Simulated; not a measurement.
# Band structures of Ga₂SeS and Ga₂TeS

Ga₂SeS and Ga₂TeS in single layers of one structure, both calculated with the PBE functional. They differ in one element alone, Se and Te, which stand in one column of the periodic table. Each panel has its zero at its own valence-band top.

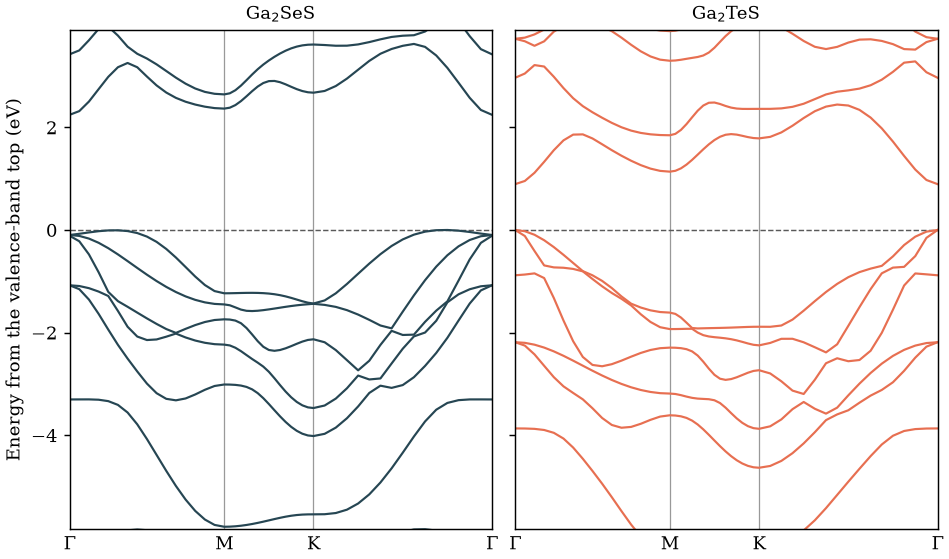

| compound | a (Å) | gap on the path (eV) | kind | valence top | conduction bottom |
| --- | --- | --- | --- | --- | --- |
| Ga₂SeS | 3.68 | 2.25 | indirect | between Γ and K (about 25 % of the way from Γ) | Γ |
| Ga₂TeS | 3.85 | 0.89 | direct | Γ | Γ |

From Ga₂SeS to Ga₂TeS the gap falls, from 2.25 to 0.89 eV. Ga₂SeS is indirect and Ga₂TeS is direct. Spin–orbit coupling is left out, which matters most for the heaviest of them.

Run times and hardware (SCF, bands and DOS, PBE-D3(BJ), 4 atoms, cutoff 420 eV), on shared hosts:

| formula | k-mesh | hardware | wall time |
| --- | --- | --- | --- |
| Ga2SeS | 18×18×1 | 2 threads of Arm Neoverse V2 | 22 s |
| Ga2TeS | 12×12×1 | 2 threads of Arm Neoverse N1 | 31 s |
